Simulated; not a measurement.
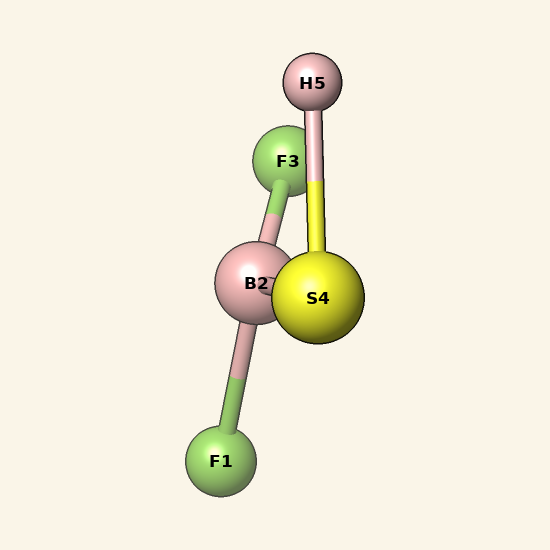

The picture comes from a calculation with the program.

B2 lies behind S4. The molecule seen a little off the S4–B2 bond, S4 in front. Distant atoms are faded towards the background colour. Geometry: atoms displaced at random (about 0.13 Å) from a stationary point of GFN2-xTB.

Q: What is the torsion angle H5–S4–B2–F1? The sign is positive where the front bond must turn clockwise to cover the back bond.

A: −175°, antiperiplanar (anti).

The CCSD(T)/def2-TZVPP run behind this (5 atoms in its input) took 61 s on 4 threads (processor not recorded). The program was a development build.
